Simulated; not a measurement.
# Na on Mo(110): change of the work function

How does one ordered layer of Na (hollow site) change the work function of Mo(110), and what dipole does each adsorbate carry?

Program: an electronic-structure code. Level of theory: plane-wave DFT, PBE, built-in PAW. Results are calculated unless marked as measured.

**1. Starting point**

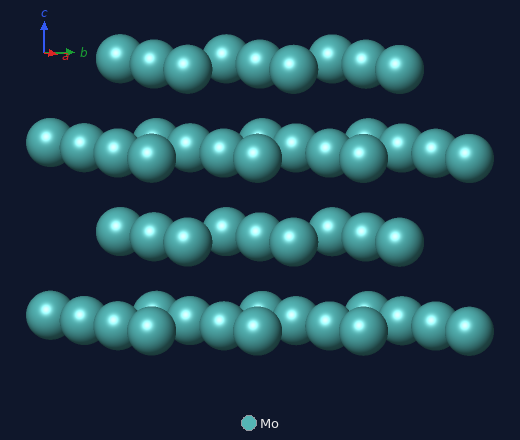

The cell as given, from the side, with the c axis up (molybdenum teal). 3×3×1 cells are drawn. Some periodic images of atoms are drawn too.

The cell holds 4 atoms: 4 Mo. Cell: a = 2.728 Å, b = 2.728 Å, c = 24.682 Å, α = 90.0°, β = 90.0°, γ = 70.5°. Vacuum lies along c.

**2. The clean slab**

The bare slab comes first, as the zero from which every change is counted. The two lowest layers are held at bulk places and the upper ones relax. The dipole correction removes the false field that a one-sided slab makes across the periodic vacuum, so each face gets a flat vacuum level of its own.

Input file input.yaml:

```yaml
crystal:
  lattice:
    - [2.2273863607, -1.575, 0.0]
    - [2.2273863607, 1.575, 0.0]
    - [0.0, 0.0, 24.6821590822]
  atoms:
    - { symbol: Mo, position: [0.0, 0.0, 0.3646358477] }
    - { symbol: Mo, position: [0.5, 0.5, 0.4548786159] }
    - { symbol: Mo, position: [0.0, 0.0, 0.5451213841] }
    - { symbol: Mo, position: [0.5, 0.5, 0.6353641523] }
kpoints:
  mp_grid: { grid: [12, 12, 1] }
hamiltonian:
  xc: pbe
scf:
  occupations: { method: fermi_dirac, width: 0.1 }
  convergence: { dr2_threshold: 1.0e-08 }
efield:
  axis: 3
  dipole_correction: true
  ramp_position: 0.97
  ramp_width: 0.06
relax:
  f_tol: 0.02
  max_steps: 60
  constraints: [{ sites: [0, 1] }]
output:
  write_potential: true
  write_density: true
  volumetric_format: npy
```

The run is started by

```bash
> dft run input.yaml --threads 4 --pin off --max-ram 6144MiB --backend cpu --events-out ev --progress --plain --runs-dir out
```

Numbers of over 12 decimals in the logs are rounded to 6 here.

The log of the run:

```text
Engine: dft, aarch64-unknown-linux-gnu
Pseudopotentials: kind: paw
Pseudopotential: Mo, paw, valence charge 14, recommended cutoff 420 eV (normal), Mo.paw
Functional definition: PBE
  parameter kappa = 0.804
  parameter beta = 0.066725
  exchange = pbe_x(kappa = kappa, mu = beta*pi^2/3)
  correlation = pbe_c(beta = beta)
Crystal: 4 atoms, lattice volume = 173.177 Å³
Basis set: ecut = 420 eV, 3445 PW (Γ), exchange–correlation on 40×40×360 points (8 copies of the dense FFT grid, shifted against one another)
Bands: 34, of which v1, the nominal top of the filled ones, is band 28 counted from 1 (27 counted from 0)
Symmetry: 4 space group operations
k-points: 43 of 144
Non-local potential: Mo, projectors of the file, l = 0: 3, l = 1: 2, l = 2: 2, l = 3: 1
PAW form: soft (Blöchl's): semilocal exchange-correlation on the pseudo side does not see the compensation charge
PAW one-centre angular grid: Mo, 590 points (default); XC on 64 Gauss nodes
Initial density: superposition of atomic densities (neutral atoms: chi_scale 0, normalization atom), corrected by the library's trained network
Initial wavefunctions: pseudopotential atomic-orbital guess
Functional: x = pbe(κ = 0.804, μ = 0.219515), c = pbe(β = 0.066725)
SCF iter   1: F=—  HF=-19821.647128 eV  |F-HF|=—  |Δ(HF+E_count)|=         —  Δρ=3.78e-3  dr2=1.40e-1  ethr=1.77e-3  p=-0.000 e·Å  D=-4.77e-14 V/Å  ΔV_dip=0.00 eV  dr2_dipole=1.17e-6  V_vac-E_F(+/−)=4.86/4.86 eV  ⟨swp⟩=8.9  Hψ=15645  notcnv=0  defer=5
efield: sawtooth ramp at fractional position 0.9700 (set: `efield.ramp_position`, or a place that a band, a saddle search or an elastic batch's reference lends), width 0.0600; the density the first Hamiltonian is built on has a dipole p = -0.000 e·Å; the dipole correction subtracts the counter field D = -4.77e-14 V/Å, which shifts the + side's vacuum level by +0.00 eV against the − side's; the planar-averaged density in the ramp window peaks in size at 1.4e-5 e/Å³
automatic band count: the SCF goes on with 40 bands, as 34 were too few: the levels above may hold too much charge
preconditioner: auto → LDOS  [metal: Δε(μ)=0.026 eV  Ē_g=5.170 eV  σ=0.100 eV  W_gap=0.07  n_scr=16 (ndim 8)  ℏωp=13.8 eV  f_vac=0.563  D(μ)=3.57/eV (n_scr^D=14)  β→1.0]
SCF iter   2: F=—  HF=-19821.643445 eV  |F-HF|=—  |Δ(HF+E_count)|=   3.68e-3  Δρ=1.93e-3  dr2=1.96e-2  ethr=2.50e-4  p=0.000 e·Å  D=4.94e-6 V/Å  ΔV_dip=-0.00 eV  dr2_dipole=1.04e-6  V_vac-E_F(+/−)=4.70/4.70 eV  ⟨swp⟩=2.1  Hψ=2763  notcnv=0  defer=21
SCF iter   3: F=—  HF=-19821.641435 eV  |F-HF|=—  |Δ(HF+E_count)|=   2.01e-3  Δρ=5.02e-4  dr2=1.45e-3  ethr=3.50e-5  p=0.000 e·Å  D=3.71e-6 V/Å  ΔV_dip=-0.00 eV  dr2_dipole=1.26e-7  V_vac-E_F(+/−)=4.72/4.72 eV  ⟨swp⟩=2.2  Hψ=2388  notcnv=0  defer=21
SCF iter   4: F=—  HF=-19821.641192 eV  |F-HF|=—  |Δ(HF+E_count)|=   2.43e-4  Δρ=1.36e-4  dr2=7.48e-5  ethr=2.60e-6  p=0.000 e·Å  D=1.73e-6 V/Å  ΔV_dip=-0.00 eV  dr2_dipole=3.25e-8  V_vac-E_F(+/−)=4.71/4.71 eV  ⟨swp⟩=3.0  Hψ=2598  notcnv=0  defer=21
SCF iter   5: F=—  HF=-19821.641218 eV  |F-HF|=—  |Δ(HF+E_count)|=   2.63e-5  Δρ=3.96e-5  dr2=6.14e-6  ethr=1.34e-7  p=0.000 e·Å  D=1.87e-7 V/Å  ΔV_dip=-0.00 eV  dr2_dipole=7.65e-10  V_vac-E_F(+/−)=4.70/4.70 eV  ⟨swp⟩=2.6  Hψ=2473  notcnv=0  defer=21
SCF iter   6: F=—  HF=-19821.641292 eV  |F-HF|=—  |Δ(HF+E_count)|=   7.41e-5  Δρ=1.55e-5  dr2=8.69e-7  ethr=1.10e-8  p=-0.000 e·Å  D=-9.80e-8 V/Å  ΔV_dip=0.00 eV  dr2_dipole=2.52e-12  V_vac-E_F(+/−)=4.70/4.70 eV  ⟨swp⟩=2.1  Hψ=2413  notcnv=0  defer=21
SCF iter   7: F=—  HF=-19821.641293 eV  |F-HF|=—  |Δ(HF+E_count)|=   4.78e-7  Δρ=4.02e-6  dr2=7.37e-8  ethr=1.55e-9  p=-0.000 e·Å  D=-1.26e-7 V/Å  ΔV_dip=0.00 eV  dr2_dipole=3.54e-11  V_vac-E_F(+/−)=4.69/4.69 eV  ⟨swp⟩=2.1  Hψ=2303  notcnv=0  defer=21
SCF iter   8: F=-19821.641293 eV  HF=-19821.641293 eV  |F-HF|=4.35e-9  |Δ(HF+E_count)|=   8.38e-8  Δρ=1.47e-6  dr2=6.61e-9  ethr=1.79e-11  p=-0.000 e·Å  D=-2.54e-8 V/Å  ΔV_dip=0.00 eV  dr2_dipole=1.82e-12  V_vac-E_F(+/−)=4.69/4.69 eV  ⟨swp⟩=10.7  Hψ=11443  notcnv=0
SCF 1 converged in 8 iterations: F = -19821.641293 eV  dr2 = 6.61e-9
  greatest PAW one-centre occupation: 0.998 electrons in one spin orbital (limit 2), on the Mo atom at site 0 (counted from 0), in its partial waves of l = 0
relax step   1: F+E_penalty+E_count = -19821.64129266 eV  Δ(F+E_penalty+E_count) = +0.000e0 eV  max|allowed force component| = 6.071e-1 eV/Å  Δτ_max = 0.0000 Å  (8 SCF iters, accepted)
Bands: 40, of which v1, the nominal top of the filled ones, is band 28 counted from 1 (27 counted from 0)
Initial density: handed on by an earlier stage of this run
Initial wavefunctions: those handed on with the density
iter 1 solved again at ethr=6.81e-4 eV; its pass at ethr=3.10e-3 eV (dr2=3.81e-1 eV) is discarded
SCF iter   1: F=—  HF=-19821.655298 eV  |F-HF|=—  |Δ(HF+E_count)|=         —  Δρ=9.01e-3  dr2=3.79e-1  ethr=6.81e-4  p=0.000 e·Å  D=7.10e-7 V/Å  ΔV_dip=-0.00 eV  dr2_dipole=2.16e-3  V_vac-E_F(+/−)=4.71/4.71 eV  ⟨swp⟩=1.6  Hψ=6582  notcnv=0  defer=26
efield: sawtooth ramp at fractional position 0.9700 (set: `efield.ramp_position`, or a place that a band, a saddle search or an elastic batch's reference lends), width 0.0600; the density the first Hamiltonian is built on has a dipole p = 0.000 e·Å; the dipole correction subtracts the counter field D = 7.10e-7 V/Å, which shifts the + side's vacuum level by -0.00 eV against the − side's; the planar-averaged density in the ramp window peaks in size at 3.6e-6 e/Å³
preconditioner: auto → LDOS  [metal: Δε(μ)=0.032 eV  Ē_g=5.280 eV  σ=0.100 eV  W_gap=0.08  n_scr=16 (ndim 8)  ℏωp=13.8 eV  f_vac=0.569  D(μ)=3.64/eV (n_scr^D=14)  β→1.0]
SCF iter   2: F=—  HF=-19821.637649 eV  |F-HF|=—  |Δ(HF+E_count)|=   1.76e-2  Δρ=4.01e-3  dr2=1.08e-1  ethr=6.78e-4  p=0.007 e·Å  D=7.44e-3 V/Å  ΔV_dip=-0.18 eV  dr2_dipole=1.22e-3  V_vac-E_F(+/−)=4.51/4.69 eV  ⟨swp⟩=2.3  Hψ=2710  notcnv=0  defer=26
SCF iter   3: F=—  HF=-19821.629265 eV  |F-HF|=—  |Δ(HF+E_count)|=   8.38e-3  Δρ=1.79e-3  dr2=1.82e-2  ethr=1.92e-4  p=0.006 e·Å  D=6.37e-3 V/Å  ΔV_dip=-0.16 eV  dr2_dipole=2.87e-4  V_vac-E_F(+/−)=4.55/4.71 eV  ⟨swp⟩=2.4  Hψ=3010  notcnv=0  defer=26
SCF iter   4: F=—  HF=-19821.625513 eV  |F-HF|=—  |Δ(HF+E_count)|=   3.75e-3  Δρ=4.20e-4  dr2=7.00e-4  ethr=3.26e-5  p=0.007 e·Å  D=7.29e-3 V/Å  ΔV_dip=-0.18 eV  dr2_dipole=1.75e-5  V_vac-E_F(+/−)=4.52/4.70 eV  ⟨swp⟩=3.0  Hψ=2790  notcnv=0  defer=26
[...]
SCF iter   2: F=—  HF=-19821.665867 eV  |F-HF|=—  |Δ(HF+E_count)|=   3.93e-3  Δρ=2.32e-3  dr2=4.41e-2  ethr=1.98e-4  p=0.006 e·Å  D=6.20e-3 V/Å  ΔV_dip=-0.15 eV  dr2_dipole=3.08e-3  V_vac-E_F(+/−)=4.55/4.71 eV  ⟨swp⟩=2.0  Hψ=2819  notcnv=0  defer=26
SCF iter   3: F=—  HF=-19821.662932 eV  |F-HF|=—  |Δ(HF+E_count)|=   2.93e-3  Δρ=8.29e-4  dr2=4.40e-3  ethr=7.87e-5  p=0.006 e·Å  D=6.03e-3 V/Å  ΔV_dip=-0.15 eV  dr2_dipole=6.38e-4  V_vac-E_F(+/−)=4.55/4.70 eV  ⟨swp⟩=2.0  Hψ=2289  notcnv=0  defer=26
SCF iter   4: F=—  HF=-19821.662281 eV  |F-HF|=—  |Δ(HF+E_count)|=   6.51e-4  Δρ=2.74e-4  dr2=4.17e-4  ethr=7.86e-6  p=0.005 e·Å  D=5.32e-3 V/Å  ΔV_dip=-0.13 eV  dr2_dipole=6.02e-5  V_vac-E_F(+/−)=4.57/4.70 eV  ⟨swp⟩=3.5  Hψ=3103  notcnv=0  defer=26
SCF iter   5: F=—  HF=-19821.662247 eV  |F-HF|=—  |Δ(HF+E_count)|=   3.44e-5  Δρ=7.82e-5  dr2=1.95e-5  ethr=7.44e-7  p=0.005 e·Å  D=5.03e-3 V/Å  ΔV_dip=-0.12 eV  dr2_dipole=1.52e-6  V_vac-E_F(+/−)=4.57/4.70 eV  ⟨swp⟩=2.5  Hψ=2528  notcnv=0  defer=26
SCF iter   6: F=—  HF=-19821.662255 eV  |F-HF|=—  |Δ(HF+E_count)|=   8.41e-6  Δρ=2.97e-5  dr2=1.83e-6  ethr=3.48e-8  p=0.005 e·Å  D=4.92e-3 V/Å  ΔV_dip=-0.12 eV  dr2_dipole=6.07e-9  V_vac-E_F(+/−)=4.57/4.70 eV  ⟨swp⟩=2.1  Hψ=2353  notcnv=0  defer=26
SCF iter   7: F=—  HF=-19821.662328 eV  |F-HF|=—  |Δ(HF+E_count)|=   7.26e-5  Δρ=1.27e-5  dr2=5.23e-7  ethr=3.28e-9  p=0.005 e·Å  D=4.84e-3 V/Å  ΔV_dip=-0.12 eV  dr2_dipole=2.79e-8  V_vac-E_F(+/−)=4.58/4.70 eV  ⟨swp⟩=2.2  Hψ=2457  notcnv=0  defer=26
SCF iter   8: F=—  HF=-19821.662328 eV  |F-HF|=—  |Δ(HF+E_count)|=   8.18e-8  Δρ=2.77e-6  dr2=3.21e-8  ethr=9.33e-10  p=0.005 e·Å  D=4.83e-3 V/Å  ΔV_dip=-0.12 eV  dr2_dipole=1.62e-9  V_vac-E_F(+/−)=4.58/4.70 eV  ⟨swp⟩=2.8  Hψ=3060  notcnv=0  defer=26
SCF iter   9: F=-19821.662328 eV  HF=-19821.662328 eV  |F-HF|=6.61e-9  |Δ(HF+E_count)|=   1.92e-8  Δρ=8.01e-7  dr2=1.26e-9  ethr=1.79e-11  p=0.005 e·Å  D=4.82e-3 V/Å  ΔV_dip=-0.12 eV  dr2_dipole=8.80e-14  V_vac-E_F(+/−)=4.58/4.70 eV  ⟨swp⟩=10.0  Hψ=11105  notcnv=0
SCF 3 converged in 9 iterations: F = -19821.662328 eV  dr2 = 1.26e-9
relax step   3: F+E_penalty+E_count = -19821.66232783 eV  Δ(F+E_penalty+E_count) = -2.104e-2 eV  max|allowed force component| = 1.718e-1 eV/Å  Δτ_max = 0.0695 Å  (9 SCF iters, accepted)
SCF iter   1: F=—  HF=-19821.663910 eV  |F-HF|=—  |Δ(HF+E_count)|=         —  Δρ=8.39e-4  dr2=3.50e-3  ethr=6.23e-5  p=0.005 e·Å  D=4.82e-3 V/Å  ΔV_dip=-0.12 eV  dr2_dipole=1.17e-4  V_vac-E_F(+/−)=4.57/4.69 eV  ⟨swp⟩=2.4  Hψ=3395  notcnv=0  defer=26
efield: sawtooth ramp at fractional position 0.9700 (set: `efield.ramp_position`, or a place that a band, a saddle search or an elastic batch's reference lends), width 0.0600; the density the first Hamiltonian is built on has a dipole p = 0.005 e·Å; the dipole correction subtracts the counter field D = 4.82e-3 V/Å, which shifts the + side's vacuum level by -0.12 eV against the − side's; the planar-averaged density in the ramp window peaks in size at 4.2e-6 e/Å³
preconditioner: auto → LDOS  [metal: Δε(μ)=0.010 eV  Ē_g=5.198 eV  σ=0.100 eV  W_gap=0.02  n_scr=16 (ndim 8)  ℏωp=13.8 eV  f_vac=0.567  D(μ)=3.47/eV (n_scr^D=14)  β→1.0]
SCF iter   2: F=—  HF=-19821.663782 eV  |F-HF|=—  |Δ(HF+E_count)|=   1.29e-4  Δρ=4.26e-4  dr2=1.37e-3  ethr=6.24e-6  p=0.004 e·Å  D=4.06e-3 V/Å  ΔV_dip=-0.10 eV  dr2_dipole=2.10e-5  V_vac-E_F(+/−)=4.60/4.70 eV  ⟨swp⟩=2.0  Hψ=2569  notcnv=0  defer=26
SCF iter   3: F=—  HF=-19821.663686 eV  |F-HF|=—  |Δ(HF+E_count)|=   9.57e-5  Δρ=1.70e-4  dr2=1.67e-4  ethr=2.44e-6  p=0.004 e·Å  D=4.18e-3 V/Å  ΔV_dip=-0.10 eV  dr2_dipole=3.14e-6  V_vac-E_F(+/−)=4.59/4.69 eV  ⟨swp⟩=2.0  Hψ=2242  notcnv=0  defer=26
SCF iter   4: F=—  HF=-19821.663652 eV  |F-HF|=—  |Δ(HF+E_count)|=   3.40e-5  Δρ=4.02e-5  dr2=5.53e-6  ethr=2.98e-7  p=0.004 e·Å  D=4.07e-3 V/Å  ΔV_dip=-0.10 eV  dr2_dipole=5.64e-7  V_vac-E_F(+/−)=4.60/4.70 eV  ⟨swp⟩=3.4  Hψ=3040  notcnv=0  defer=26
SCF iter   5: F=—  HF=-19821.663725 eV  |F-HF|=—  |Δ(HF+E_count)|=   7.28e-5  Δρ=1.23e-5  dr2=5.70e-7  ethr=9.88e-9  p=0.004 e·Å  D=3.99e-3 V/Å  ΔV_dip=-0.10 eV  dr2_dipole=4.14e-8  V_vac-E_F(+/−)=4.60/4.70 eV  ⟨swp⟩=2.7  Hψ=2634  notcnv=0  defer=26
SCF iter   6: F=—  HF=-19821.663725 eV  |F-HF|=—  |Δ(HF+E_count)|=   2.09e-7  Δρ=3.79e-6  dr2=5.80e-8  ethr=1.02e-9  p=0.004 e·Å  D=3.95e-3 V/Å  ΔV_dip=-0.10 eV  dr2_dipole=2.21e-9  V_vac-E_F(+/−)=4.60/4.70 eV  ⟨swp⟩=2.3  Hψ=2338  notcnv=0  defer=26
SCF iter   7: F=-19821.663725 eV  HF=-19821.663725 eV  |F-HF|=3.94e-9  |Δ(HF+E_count)|=   3.95e-8  Δρ=1.56e-6  dr2=8.46e-9  ethr=1.79e-11  p=0.004 e·Å  D=3.94e-3 V/Å  ΔV_dip=-0.10 eV  dr2_dipole=2.54e-10  V_vac-E_F(+/−)=4.60/4.70 eV  ⟨swp⟩=10.8  Hψ=11522  notcnv=0
SCF 4 converged in 7 iterations: F = -19821.663725 eV  dr2 = 8.46e-9
relax step   4: F+E_penalty+E_count = -19821.66372504 eV  Δ(F+E_penalty+E_count) = -1.397e-3 eV  max|allowed force component| = 6.160e-3 eV/Å  Δτ_max = 0.0105 Å  (7 SCF iters, accepted)
NSCF: frozen V_eff on 43 k-points
the band table was solved once a step of the walk had ended and its energy, with any forces and stress, was formed, with the checks that follow a solve (8311 applications of the Hamiltonian). They found nothing against the state; the energy, forces and stress were not computed again (output.eigenvalues in the input reference)
SCF converged after 7 iterations
Free energy (F): -19821.663725 eV
Harris-Foulkes:  -19821.663725 eV  (|F-HF|=3.94e-9)
Internal energy: -19821.546906 eV  (E = F + TS)
E sigma→0 (E₀):  -19821.605316 eV
Entropy (-TS):   -0.116819 eV (-29.205 meV/atom)
Fermi energy:    4.749028 eV
Dipole field:    D = 0.003959 V/Å  (p = 0.003789 e·Å, saw-weighted, corrected)
Work function:   Φ+ = 4.5981 eV   Φ− = 4.6959 eV
Levels:          The Fermi level and band energies are counted from a zero that moves with the ramp; work functions are not
--- Per-component energies (eV) ---
  E_band       = -1128.803111
  E_kinetic    = 1758.636080
  E_local      = -73076.345041  (includes V_loc(G=0)·N_el)
  E_nonlocal   = 573.008628
  E_hartree    = 35551.715061
  E_xc         = -730.509319
  E_vxc        = -911.323819  (∫ρ·V_xc dr)
  E_paw        = -12805.328644  (= ΣΔE_a)
  E_vpaw       = -576.218630  (= ΣTr[D̂ρ^β])
  E_aug_tail   = 0.000170  (compensation charges beyond the density's cutoff)
  E_efield     = 0.000007  (sawtooth field / dipole correction)
  E_vefield    = 0.002053  (∫n·V_field dr)
  E_ewald      = 28907.276150
  E_smearing   = -0.116819  (= −TS)
  E_closure    = -0.000000  (closes the sum)
  Σ components = -19821.663725   (vs F -19821.663725, Δ=0.00e0)
--- Forces (eV/Å), atoms counted from 1 ---
  atom   1  Mo     0.00000000     0.00000000     0.48968418
  atom   2  Mo     0.00000000    -0.00000000    -0.48732710
  atom   3  Mo     0.00000000    -0.00000000    -0.00615965
  atom   4  Mo     0.00000000     0.00000000     0.00374722
  max |Σ_I F_I| component: 5.54e-5 eV/Å
--- Band table (eV; the first three rows and the last of 43) ---
  k-point 0: bands = [... 24 lower, 3.2679, 3.3587, 3.5222, 3.7666, 4.8655, 5.1015, 5.8499, 5.9160, ... 8 higher]
  k-point 1: bands = [... 24 lower, 3.1262, 3.2374, 3.5562, 3.9741, 4.5550, 5.1890, 5.4643, 5.7715, ... 8 higher]
  k-point 2: bands = [... 24 lower, 2.9540, 3.0742, 3.7021, 3.9784, 4.4501, 4.6794, 5.6510, 5.7078, ... 8 higher]
  k-point 42: bands = [... 24 lower, 3.2412, 5.2680, 5.2859, 5.5507, 5.7353, 6.1980, 7.4154, 7.7054, ... 8 higher]
--- Relaxed structure (4 steps of the walk, 3 accepted, 0 SCFs on fresh bases) ---
  F+E_penalty+E_count = -19821.66372504 eV   max|allowed force component| = 6.160e-3 eV/Å
  atoms:
    - { symbol: Mo, position: [0.0, 0.0, 0.364636] }
    - { symbol: Mo, position: [0.500000, 0.500000, 0.454879] }
    - { symbol: Mo, position: [-3.918100186470955e-19, 3.918100186470955e-19, 0.546022] }
    - { symbol: Mo, position: [0.500000, 0.500000, 0.632974] }
```

It took 22 s on 4 threads of Arm Neoverse V2, shared host; peak memory 0.56 GiB; 86 s of CPU time.

Relaxation path:

| step | energy less that of the first step (eV) | largest force component (eV/Å) |
| --- | --- | --- |
| 1 | 0.0000 | 0.6071 |
| 2 | 0.0156 | 0.8030 |
| 3 | -0.0210 | 0.1718 |
| 4 | -0.0224 | 0.0062 |

Relaxation step 2 was tried and not accepted.

Forces are held to the 4 operations that the run works with; a distortion that breaks them can't arise in this run.

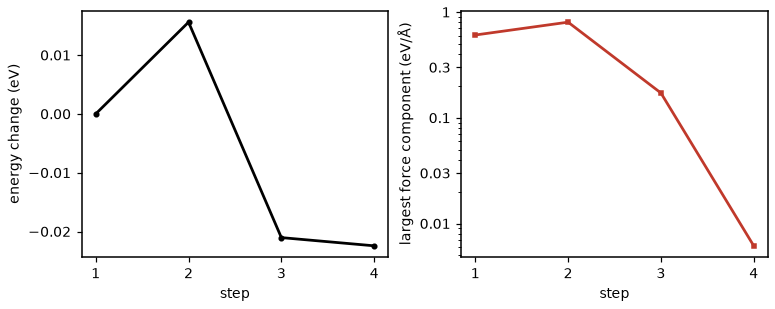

Energy and largest force along the relaxation.

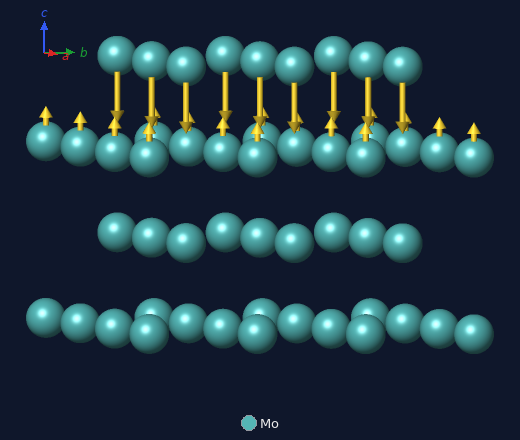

Displacements in the relaxation, exaggerated; the longest in the cell stands for 0.06 Å. 3×3×1 cells are drawn. Some periodic images of atoms are drawn too.

The atoms that moved most (Å):

```csv
atom,dx,dy,dz,length
Mo4,0.000,0.000,-0.059,0.059
Mo3,0.000,0.000,0.022,0.022
```

This step gave:

```yaml
energy_at_zero_smearing: -19821.6053 eV
work_function_upper_face: 4.598 eV
work_function_lower_face: 4.696 eV
dipole_along_the_normal: 0.003789 e·Å
step_between_the_vacuum_levels: -0.09771 eV
```

Running mean over 2.227 Å of the planar mean; the ramp of the sawtooth is left out. Table of electron's electrostatic potential energy less the Fermi level by z:

| z (Å) | electron's electrostatic potential energy less the Fermi level (eV) |
| --- | --- |
| 4 | 4.69 |
| 6 | 4.55 |
| 8 | -5.98 |
| 10 | -12.7 |
| 12 | -12.7 |
| 14 | -13.4 |
| 16 | -11.5 |
| 18 | 3.99 |
| 20 | 4.59 |

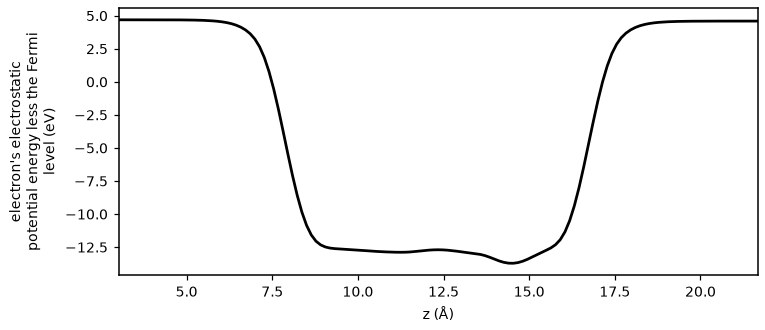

Electron's electrostatic potential energy less the Fermi level, plotted against z.

The relaxation took 4 steps and lowered the energy by 0.022 eV; the largest force on the free atoms ends at 0.0062 eV/Å.

The work function of the upper face is 4.60 eV.

(Continued in part 2 of 3.)

[Logs are printed without paths, hosts, clocks, repeated set-up lines and the standing remarks that a program may print on its own settings, such as how far it seeks lower states.]

[Hosts, paths, dates, database ids (printed as entryN), source tags and the programs' standing remarks are cut or masked in the printed files.]

[Maps of the electrostatic potential energy from the program leave out the sawtooth potential of an applied field or a dipole correction, so their vacuum need not be flat; planar profiles and work functions include it.]
